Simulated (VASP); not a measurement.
# Electron bands of H-terminated Si(111), by element

H-terminated Si(111) as a slab 16 Å thick, a = 3.846 Å in the plane. A PBEsol calculation by VASP (a plane-wave cutoff of 320 eV and 9 × 9 × 1 k-points). The size of the dots shows how much of each state lies on each element, as shares of the weight projected on atoms.

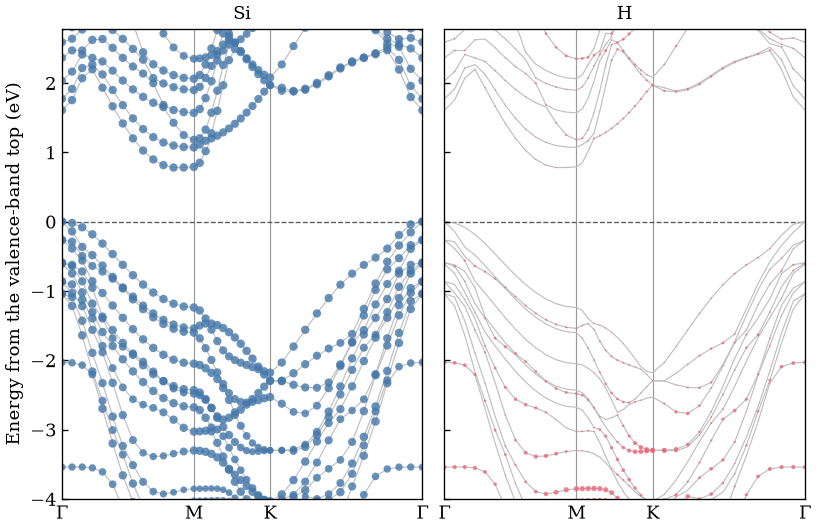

At the valence-band top, at Γ, nearly all of the weight lies on Si. At the conduction-band bottom, between M and Γ (about 15 % of the way from M), 98 % of the weight lies on Si and 2 % on H. Along this path the valence-band top lies at Γ and the conduction-band bottom between M and Γ (about 15 % of the way from M). That makes an indirect gap of 0.78 eV. Vertical transitions start at 1.61 eV, at Γ. A slab this thin needn't have the gap of the bulk.

Measured cost: 76 s on 4 MPI ranks of Intel Xeon Platinum 8488C (Sapphire Rapids), shared host (VASP, SCF and bands, PBEsol, Si5H, 12 atoms, k-mesh 9×9×1, cutoff 320 eV).
